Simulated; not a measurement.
## Run report: C2H7Al, molecular dynamics (part 1 of 3)

System: C2H7Al.
Method: RKS PBE0-D4/6-31G*.

It belongs to a series of runs on one base structure; here: dynamics from the highest image of the converged band. Figures and captions count atoms from 1; the log counts them from 0 in places.

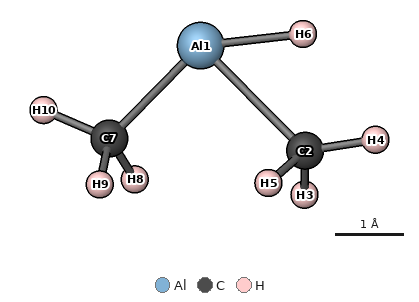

*The starting structure (ball-and-stick view, seen at a tilt; atoms are numbered from 1 in the order of the input). Sticks mark near contacts.*

Bond lengths as drawn: Al–C 1.97 to 2.25 Å, Al–H 1.59 Å and C–H 1.09 to 1.10 Å.

**Input**
```yaml
crystal:
  periodic: [false, false, false]
  atoms:
    - { symbol: Al, position_ang: [0.648371, -0.113393, -0.81558] }
    - { symbol: C, position_ang: [0.893116, -0.065834, 1.424177] }
    - { symbol: H, position_ang: [0.161876, -0.820257, 1.743305] }
    - { symbol: H, position_ang: [1.811088, -0.196233, 2.004172] }
    - { symbol: H, position_ang: [0.505573, 0.946372, 1.607773] }
    - { symbol: H, position_ang: [1.951355, -0.275975, 0.080941] }
    - { symbol: C, position_ang: [-1.309403, 0.102771, -0.69775] }
    - { symbol: H, position_ang: [-1.732426, -0.7589, -0.16612] }
    - { symbol: H, position_ang: [-1.547088, 0.997314, -0.108898] }
    - { symbol: H, position_ang: [-1.798363, 0.184133, -1.67172] }
basis:
  gaussian: { orbitals: "6-31G*" }
hamiltonian:
  xc: pbe0
  dispersion: d4
md:
  timestep: 0.5
  n_steps: 200
  ensemble: nve
  temperature: 300.0
  initial_velocities: maxwell_boltzmann
  seed: 2041
```

Hardware: 1 thread of Arm Neoverse V2, 24 GiB of memory available, shared host.

Launched with:
```bash
dft run input.yaml --threads 1 --pin off --max-ram 2048MiB --backend cpu --events-out ev --progress --plain --runs-dir out
```

**The program's output**
```
Engine: dft, aarch64-unknown-linux-gnu
Functional definition: PBE0
  parameter a = 0.25
  parameter kappa = 0.804
  parameter beta = 0.06672455060314922
  exchange = (1 - a)*pbe_x(kappa = kappa, mu = beta*pi^2/3) + a*exact_x
  correlation = pbe_c(beta = beta)
737 factors; integrals over basis functions are off by at most 4.5e-4 eV
mean field evaluation 1: about -8766.2427 eV, gradient 6.0e1 eV
mean field evaluation 2: about -8753.8626 eV, gradient 8.0e1 eV
mean field evaluation 4: about -8775.3318 eV, gradient 9.4e0 eV
mean field evaluation 8: about -8775.5964 eV, gradient 5.1e-2 eV
mean field -8775.59644422 eV, -322.4972210121 hartree, gradient 1.9e-5 eV, S^2 0.000000; 0 other end points of the search recorded, 0 dependent functions left out
the calculation of the forces begins
reference -8775.59646733 eV, -322.4972218616 hartree; 16, 16 occupied and 47, 47 virtual orbitals, 737 factors
md step     0: t =     0.00 fs  T =   300.0 K  F+E_penalty+E_count = -8775.71960428 eV  E_kin = 0.310224 eV  conserved = -8775.40938029 eV  (24 SCF iters)
these checks for a lower state are left out or cut short: starts, cluster_reference, orbital_swaps, neighbouring_geometries, increment
737 factors; integrals over basis functions are off by at most 4.6e-4 eV
mean field evaluation 16: about -8775.5946 eV, gradient 8.2e-1 eV
mean field -8775.59105909 eV, -322.4970231125 hartree, gradient 1.6e-5 eV, S^2 0.000000; 0 other end points of the search recorded, 0 dependent functions left out
the calculation of the forces begins
reference -8775.59108220 eV, -322.4970239615 hartree; 16, 16 occupied and 47, 47 virtual orbitals, 737 factors
md step     1: t =     0.50 fs  T =   294.7 K  F+E_penalty+E_count = -8775.71407442 eV  E_kin = 0.304773 eV  conserved = -8775.40930169 eV  (27 SCF iters)
[... from here on the SCF iterations and repeated set-up lines of each step are left out, up to the last step ...]
md step     2: t =     1.00 fs  T =   280.8 K  F+E_penalty+E_count = -8775.69941758 eV  E_kin = 0.290321 eV  conserved = -8775.40909704 eV  (27 SCF iters)
md step     3: t =     1.50 fs  T =   261.1 K  F+E_penalty+E_count = -8775.67885002 eV  E_kin = 0.270016 eV  conserved = -8775.40883432 eV  (27 SCF iters)
md step     4: t =     2.00 fs  T =   239.8 K  F+E_penalty+E_count = -8775.65652184 eV  E_kin = 0.247934 eV  conserved = -8775.40858810 eV  (27 SCF iters)
md step     5: t =     2.50 fs  T =   220.4 K  F+E_penalty+E_count = -8775.63634038 eV  E_kin = 0.227921 eV  conserved = -8775.40841966 eV  (27 SCF iters)
md step     6: t =     3.00 fs  T =   205.6 K  F+E_penalty+E_count = -8775.62099136 eV  E_kin = 0.212627 eV  conserved = -8775.40836453 eV  (27 SCF iters)
md step     7: t =     3.50 fs  T =   196.3 K  F+E_penalty+E_count = -8775.61136658 eV  E_kin = 0.202939 eV  conserved = -8775.40842743 eV  (27 SCF iters)
md step     8: t =     4.00 fs  T =   191.4 K  F+E_penalty+E_count = -8775.60648469 eV  E_kin = 0.197901 eV  conserved = -8775.40858342 eV  (27 SCF iters)
md step     9: t =     4.50 fs  T =   188.7 K  F+E_penalty+E_count = -8775.60389180 eV  E_kin = 0.195108 eV  conserved = -8775.40878362 eV  (25 SCF iters)
md step    10: t =     5.00 fs  T =   185.2 K  F+E_penalty+E_count = -8775.60045087 eV  E_kin = 0.191487 eV  conserved = -8775.40896396 eV  (25 SCF iters)
md step    11: t =     5.50 fs  T =   178.2 K  F+E_penalty+E_count = -8775.59336489 eV  E_kin = 0.184306 eV  conserved = -8775.40905933 eV  (25 SCF iters)
md step    12: t =     6.00 fs  T =   166.5 K  F+E_penalty+E_count = -8775.58120101 eV  E_kin = 0.172179 eV  conserved = -8775.40902246 eV  (25 SCF iters)
md step    13: t =     6.50 fs  T =   150.6 K  F+E_penalty+E_count = -8775.56461451 eV  E_kin = 0.155770 eV  conserved = -8775.40884447 eV  (25 SCF iters)
md step    14: t =     7.00 fs  T =   133.3 K  F+E_penalty+E_count = -8775.54645920 eV  E_kin = 0.137892 eV  conserved = -8775.40856767 eV  (25 SCF iters)
md step    15: t =     7.50 fs  T =   118.8 K  F+E_penalty+E_count = -8775.53110232 eV  E_kin = 0.122823 eV  conserved = -8775.40827916 eV  (25 SCF iters)
md step    16: t =     8.00 fs  T =   111.2 K  F+E_penalty+E_count = -8775.52306072 eV  E_kin = 0.114980 eV  conserved = -8775.40808032 eV  (25 SCF iters)
md step    17: t =     8.50 fs  T =   113.5 K  F+E_penalty+E_count = -8775.52543887 eV  E_kin = 0.117397 eV  conserved = -8775.40804161 eV  (25 SCF iters)
md step    18: t =     9.00 fs  T =   126.4 K  F+E_penalty+E_count = -8775.53885243 eV  E_kin = 0.130685 eV  conserved = -8775.40816738 eV  (25 SCF iters)
md step    19: t =     9.50 fs  T =   147.9 K  F+E_penalty+E_count = -8775.56136747 eV  E_kin = 0.152976 eV  conserved = -8775.40839147 eV  (25 SCF iters)
md step    20: t =    10.00 fs  T =   174.9 K  F+E_penalty+E_count = -8775.58951861 eV  E_kin = 0.180912 eV  conserved = -8775.40860692 eV  (25 SCF iters)
md step    21: t =    10.50 fs  T =   204.3 K  F+E_penalty+E_count = -8775.61996108 eV  E_kin = 0.211249 eV  conserved = -8775.40871172 eV  (25 SCF iters)
md step    22: t =    11.00 fs  T =   234.4 K  F+E_penalty+E_count = -8775.65106643 eV  E_kin = 0.242421 eV  conserved = -8775.40864585 eV  (24 SCF iters)
md step    23: t =    11.50 fs  T =   266.4 K  F+E_penalty+E_count = -8775.68388491 eV  E_kin = 0.275478 eV  conserved = -8775.40840720 eV  (24 SCF iters)
md step    24: t =    12.00 fs  T =   303.8 K  F+E_penalty+E_count = -8775.72221891 eV  E_kin = 0.314172 eV  conserved = -8775.40804724 eV  (25 SCF iters)
md step    25: t =    12.50 fs  T =   352.2 K  F+E_penalty+E_count = -8775.77186404 eV  E_kin = 0.364205 eV  conserved = -8775.40765931 eV  (25 SCF iters)
md step    26: t =    13.00 fs  T =   417.6 K  F+E_penalty+E_count = -8775.83921181 eV  E_kin = 0.431841 eV  conserved = -8775.40737081 eV  (25 SCF iters, 3 dispersion substeps)
md step    27: t =    13.50 fs  T =   504.8 K  F+E_penalty+E_count = -8775.92934844 eV  E_kin = 0.521996 eV  conserved = -8775.40735241 eV  (25 SCF iters, 3 dispersion substeps)
md step    28: t =    14.00 fs  T =   614.8 K  F+E_penalty+E_count = -8776.04358267 eV  E_kin = 0.635748 eV  conserved = -8775.40783450 eV  (25 SCF iters, 3 dispersion substeps)
md step    29: t =    14.50 fs  T =   741.8 K  F+E_penalty+E_count = -8776.17622659 eV  E_kin = 0.767126 eV  conserved = -8775.40910097 eV  (25 SCF iters, 3 dispersion substeps)
md step    30: t =    15.00 fs  T =   869.8 K  F+E_penalty+E_count = -8776.31085506 eV  E_kin = 0.899478 eV  conserved = -8775.41137740 eV  (24 SCF iters, 3 dispersion substeps)
md step    31: t =    15.50 fs  T =   970.3 K  F+E_penalty+E_count = -8776.41787629 eV  E_kin = 1.003383 eV  conserved = -8775.41449317 eV  (24 SCF iters, 3 dispersion substeps)
md step    32: t =    16.00 fs  T =  1006.9 K  F+E_penalty+E_count = -8776.45850227 eV  E_kin = 1.041218 eV  conserved = -8775.41728458 eV  (24 SCF iters, 3 dispersion substeps)
md step    33: t =    16.50 fs  T =   953.6 K  F+E_penalty+E_count = -8776.40332902 eV  E_kin = 0.986061 eV  conserved = -8775.41726817 eV  (24 SCF iters, 3 dispersion substeps)
md step    34: t =    17.00 fs  T =   827.3 K  F+E_penalty+E_count = -8776.26776668 eV  E_kin = 0.855509 eV  conserved = -8775.41225804 eV  (24 SCF iters, 3 dispersion substeps)
md step    35: t =    17.50 fs  T =   708.4 K  F+E_penalty+E_count = -8776.13730117 eV  E_kin = 0.732551 eV  conserved = -8775.40475038 eV  (24 SCF iters, 3 dispersion substeps)
md step    36: t =    18.00 fs  T =   698.7 K  F+E_penalty+E_count = -8776.12478513 eV  E_kin = 0.722477 eV  conserved = -8775.40230763 eV  (24 SCF iters, 3 dispersion substeps)
md step    37: t =    18.50 fs  T =   829.6 K  F+E_penalty+E_count = -8776.26561321 eV  E_kin = 0.857897 eV  conserved = -8775.40771665 eV  (24 SCF iters, 3 dispersion substeps)
md step    38: t =    19.00 fs  T =  1031.1 K  F+E_penalty+E_count = -8776.48087526 eV  E_kin = 1.066281 eV  conserved = -8775.41459408 eV  (24 SCF iters, 3 dispersion substeps)
md step    39: t =    19.50 fs  T =  1204.4 K  F+E_penalty+E_count = -8776.66271430 eV  E_kin = 1.245437 eV  conserved = -8775.41727700 eV  (25 SCF iters, 3 dispersion substeps)
md step    40: t =    20.00 fs  T =  1297.4 K  F+E_penalty+E_count = -8776.75768213 eV  E_kin = 1.341569 eV  conserved = -8775.41611298 eV  (24 SCF iters, 3 dispersion substeps)
md step    41: t =    20.50 fs  T =  1311.7 K  F+E_penalty+E_count = -8776.77011792 eV  E_kin = 1.356434 eV  conserved = -8775.41368425 eV  (24 SCF iters, 3 dispersion substeps)
md step    42: t =    21.00 fs  T =  1273.2 K  F+E_penalty+E_count = -8776.72813420 eV  E_kin = 1.316544 eV  conserved = -8775.41159031 eV  (24 SCF iters, 3 dispersion substeps)
md step    43: t =    21.50 fs  T =  1207.8 K  F+E_penalty+E_count = -8776.65918178 eV  E_kin = 1.248991 eV  conserved = -8775.41019073 eV  (24 SCF iters, 3 dispersion substeps)
md step    44: t =    22.00 fs  T =  1134.8 K  F+E_penalty+E_count = -8776.58281505 eV  E_kin = 1.173513 eV  conserved = -8775.40930212 eV  (24 SCF iters, 3 dispersion substeps)
md step    45: t =    22.50 fs  T =  1067.0 K  F+E_penalty+E_count = -8776.51208247 eV  E_kin = 1.103402 eV  conserved = -8775.40868093 eV  (24 SCF iters, 3 dispersion substeps)
md step    46: t =    23.00 fs  T =  1013.7 K  F+E_penalty+E_count = -8776.45644888 eV  E_kin = 1.048264 eV  conserved = -8775.40818473 eV  (24 SCF iters, 3 dispersion substeps)
md step    47: t =    23.50 fs  T =   982.3 K  F+E_penalty+E_count = -8776.42358931 eV  E_kin = 1.015818 eV  conserved = -8775.40777147 eV  (24 SCF iters, 3 dispersion substeps)
md step    48: t =    24.00 fs  T =   979.1 K  F+E_penalty+E_count = -8776.41989216 eV  E_kin = 1.012437 eV  conserved = -8775.40745489 eV  (24 SCF iters, 3 dispersion substeps)
md step    49: t =    24.50 fs  T =  1008.6 K  F+E_penalty+E_count = -8776.45024268 eV  E_kin = 1.042974 eV  conserved = -8775.40726848 eV  (24 SCF iters, 3 dispersion substeps)
md step    50: t =    25.00 fs  T =  1073.7 K  F+E_penalty+E_count = -8776.51753639 eV  E_kin = 1.110287 eV  conserved = -8775.40724891 eV  (24 SCF iters, 3 dispersion substeps)
md step    51: t =    25.50 fs  T =  1174.6 K  F+E_penalty+E_count = -8776.62211913 eV  E_kin = 1.214681 eV  conserved = -8775.40743767 eV  (24 SCF iters, 3 dispersion substeps)
md step    52: t =    26.00 fs  T =  1308.7 K  F+E_penalty+E_count = -8776.76120857 eV  E_kin = 1.353315 eV  conserved = -8775.40789381 eV  (24 SCF iters, 3 dispersion substeps)
md step    53: t =    26.50 fs  T =  1469.4 K  F+E_penalty+E_count = -8776.92823270 eV  E_kin = 1.519518 eV  conserved = -8775.40871455 eV  (24 SCF iters, 3 dispersion substeps)
md step    54: t =    27.00 fs  T =  1645.5 K  F+E_penalty+E_count = -8777.11162484 eV  E_kin = 1.701561 eV  conserved = -8775.41006345 eV  (24 SCF iters, 3 dispersion substeps)
md step    55: t =    27.50 fs  T =  1817.6 K  F+E_penalty+E_count = -8777.29165196 eV  E_kin = 1.879517 eV  conserved = -8775.41213474 eV  (23 SCF iters, 3 dispersion substeps)
md step    56: t =    28.00 fs  T =  1955.6 K  F+E_penalty+E_count = -8777.43709640 eV  E_kin = 2.022213 eV  conserved = -8775.41488331 eV  (23 SCF iters, 3 dispersion substeps)
md step    57: t =    28.50 fs  T =  2022.9 K  F+E_penalty+E_count = -8777.50944462 eV  E_kin = 2.091790 eV  conserved = -8775.41765499 eV  (23 SCF iters, 3 dispersion substeps)
md step    58: t =    29.00 fs  T =  1988.8 K  F+E_penalty+E_count = -8777.47515807 eV  E_kin = 2.056537 eV  conserved = -8775.41862097 eV  (23 SCF iters, 3 dispersion substeps)
md step    59: t =    29.50 fs  T =  1853.3 K  F+E_penalty+E_count = -8777.33162861 eV  E_kin = 1.916434 eV  conserved = -8775.41519449 eV  (23 SCF iters, 3 dispersion substeps)
md step    60: t =    30.00 fs  T =  1675.8 K  F+E_penalty+E_count = -8777.14040322 eV  E_kin = 1.732944 eV  conserved = -8775.40745901 eV  (23 SCF iters, 3 dispersion substeps)
md step    61: t =    30.50 fs  T =  1563.3 K  F+E_penalty+E_count = -8777.01827730 eV  E_kin = 1.616582 eV  conserved = -8775.40169507 eV  (24 SCF iters, 3 dispersion substeps)
md step    62: t =    31.00 fs  T =  1589.0 K  F+E_penalty+E_count = -8777.04744420 eV  E_kin = 1.643157 eV  conserved = -8775.40428674 eV  (24 SCF iters, 3 dispersion substeps)
md step    63: t =    31.50 fs  T =  1720.6 K  F+E_penalty+E_count = -8777.19126337 eV  E_kin = 1.779260 eV  conserved = -8775.41200379 eV  (24 SCF iters, 3 dispersion substeps)
md step    64: t =    32.00 fs  T =  1855.8 K  F+E_penalty+E_count = -8777.33628425 eV  E_kin = 1.919046 eV  conserved = -8775.41723782 eV  (23 SCF iters, 3 dispersion substeps)
md step    65: t =    32.50 fs  T =  1914.2 K  F+E_penalty+E_count = -8777.39703342 eV  E_kin = 1.979415 eV  conserved = -8775.41761825 eV  (23 SCF iters, 3 dispersion substeps)
md step    66: t =    33.00 fs  T =  1877.6 K  F+E_penalty+E_count = -8777.35681310 eV  E_kin = 1.941610 eV  conserved = -8775.41520359 eV  (23 SCF iters, 3 dispersion substeps)
md step    67: t =    33.50 fs  T =  1771.3 K  F+E_penalty+E_count = -8777.24390458 eV  E_kin = 1.831648 eV  conserved = -8775.41225645 eV  (23 SCF iters, 3 dispersion substeps)
md step    68: t =    34.00 fs  T =  1633.5 K  F+E_penalty+E_count = -8777.09895942 eV  E_kin = 1.689122 eV  conserved = -8775.40983788 eV  (24 SCF iters, 3 dispersion substeps)
md step    69: t =    34.50 fs  T =  1498.3 K  F+E_penalty+E_count = -8776.95757104 eV  E_kin = 1.549400 eV  conserved = -8775.40817088 eV  (24 SCF iters, 3 dispersion substeps)
md step    70: t =    35.00 fs  T =  1390.8 K  F+E_penalty+E_count = -8776.84531878 eV  E_kin = 1.438158 eV  conserved = -8775.40716081 eV  (24 SCF iters, 3 dispersion substeps)
md step    71: t =    35.50 fs  T =  1326.3 K  F+E_penalty+E_count = -8776.77814971 eV  E_kin = 1.371496 eV  conserved = -8775.40665352 eV  (24 SCF iters, 3 dispersion substeps)
md step    72: t =    36.00 fs  T =  1312.9 K  F+E_penalty+E_count = -8776.76418634 eV  E_kin = 1.357663 eV  conserved = -8775.40652370 eV  (24 SCF iters, 3 dispersion substeps)
md step    73: t =    36.50 fs  T =  1352.7 K  F+E_penalty+E_count = -8776.80553557 eV  E_kin = 1.398830 eV  conserved = -8775.40670573 eV  (24 SCF iters, 3 dispersion substeps)
md step    74: t =    37.00 fs  T =  1443.0 K  F+E_penalty+E_count = -8776.89935647 eV  E_kin = 1.492151 eV  conserved = -8775.40720563 eV  (24 SCF iters, 3 dispersion substeps)
md step    75: t =    37.50 fs  T =  1576.0 K  F+E_penalty+E_count = -8777.03777446 eV  E_kin = 1.629672 eV  conserved = -8775.40810221 eV  (24 SCF iters, 3 dispersion substeps)
md step    76: t =    38.00 fs  T =  1737.9 K  F+E_penalty+E_count = -8777.20668319 eV  E_kin = 1.797148 eV  conserved = -8775.40953567 eV  (23 SCF iters, 3 dispersion substeps)
md step    77: t =    38.50 fs  T =  1907.2 K  F+E_penalty+E_count = -8777.38387807 eV  E_kin = 1.972217 eV  conserved = -8775.41166087 eV  (23 SCF iters, 3 dispersion substeps)
md step    78: t =    39.00 fs  T =  2053.0 K  F+E_penalty+E_count = -8777.53748494 eV  E_kin = 2.122997 eV  conserved = -8775.41448803 eV  (23 SCF iters, 3 dispersion substeps)
md step    79: t =    39.50 fs  T =  2136.9 K  F+E_penalty+E_count = -8777.62718689 eV  E_kin = 2.209697 eV  conserved = -8775.41749014 eV  (23 SCF iters, 3 dispersion substeps)
md step    80: t =    40.00 fs  T =  2122.7 K  F+E_penalty+E_count = -8777.61407507 eV  E_kin = 2.195066 eV  conserved = -8775.41900884 eV  (23 SCF iters, 3 dispersion substeps)
md step    81: t =    40.50 fs  T =  2001.8 K  F+E_penalty+E_count = -8777.48642103 eV  E_kin = 2.069984 eV  conserved = -8775.41643657 eV  (23 SCF iters, 3 dispersion substeps)
md step    82: t =    41.00 fs  T =  1823.9 K  F+E_penalty+E_count = -8777.29508938 eV  E_kin = 1.886007 eV  conserved = -8775.40908247 eV  (25 SCF iters, 3 dispersion substeps)
md step    83: t =    41.50 fs  T =  1695.3 K  F+E_penalty+E_count = -8777.15533946 eV  E_kin = 1.753055 eV  conserved = -8775.40228473 eV  (23 SCF iters, 3 dispersion substeps)
md step    84: t =    42.00 fs  T =  1705.1 K  F+E_penalty+E_count = -8777.16658656 eV  E_kin = 1.763257 eV  conserved = -8775.40332916 eV  (23 SCF iters, 3 dispersion substeps)
md step    85: t =    42.50 fs  T =  1840.4 K  F+E_penalty+E_count = -8777.31389899 eV  E_kin = 1.903131 eV  conserved = -8775.41076781 eV  (23 SCF iters, 3 dispersion substeps)
md step    86: t =    43.00 fs  T =  2001.9 K  F+E_penalty+E_count = -8777.48690969 eV  E_kin = 2.070084 eV  conserved = -8775.41682594 eV  (23 SCF iters, 3 dispersion substeps)
md step    87: t =    43.50 fs  T =  2097.2 K  F+E_penalty+E_count = -8777.58669694 eV  E_kin = 2.168697 eV  conserved = -8775.41799967 eV  (23 SCF iters, 3 dispersion substeps)
md step    88: t =    44.00 fs  T =  2095.2 K  F+E_penalty+E_count = -8777.58253301 eV  E_kin = 2.166571 eV  conserved = -8775.41596198 eV  (23 SCF iters, 3 dispersion substeps)
```

The PBE0-D4/6-31G* dynamics run behind this (10 atoms in its input) took 6.2 min on one thread of Arm Neoverse V2. The machine was shared with other jobs. The program was a development build.
